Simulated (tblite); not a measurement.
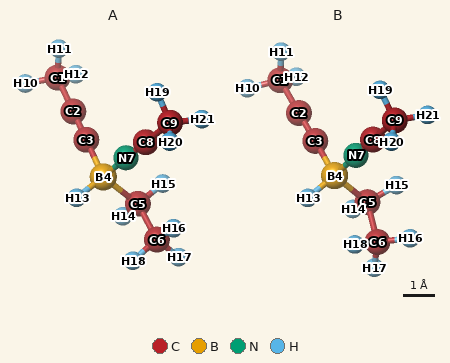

Two geometries of C7H12BN, drawn at one scale. One is the start of a relaxation, the other its converged end. Style: ball-and-stick. Shown from a free direction.

The calculation used GFN2-xTB geometry optimisation, gas phase (tblite 0.8.0). 

Which one is relaxed?

Answer. Structure A is the relaxed one. Over 96 geometry steps the energy falls by 0.517 eV. H17 moves most after the best rigid fit: 1.02 Å. By element the largest moves are H 1.02 Å, B 0.21 Å, C 0.20 Å, N 0.18 Å. Near-neighbour distances that change, for instance: C8–C9 1.472 → 1.431 Å, C6–H16 1.131 → 1.090 Å, C1–H10 1.118 → 1.091 Å, C1–H11 1.115 → 1.091 Å. Among the angles between lasting bonds that change: B4–C5–C6 107.9° → 114.0°, C5–C6–H16 106.1° → 111.0°, H16–C6–H17 112.8° → 107.9°. Groups turn about C5–C6 by about 45°.

Run time: the GFN2-xTB geometry optimisation behind this (21 atoms in its input) took 0.77 s on one thread of Arm Neoverse V1, with a peak memory of 0.16 GiB. The host was shared with other jobs.
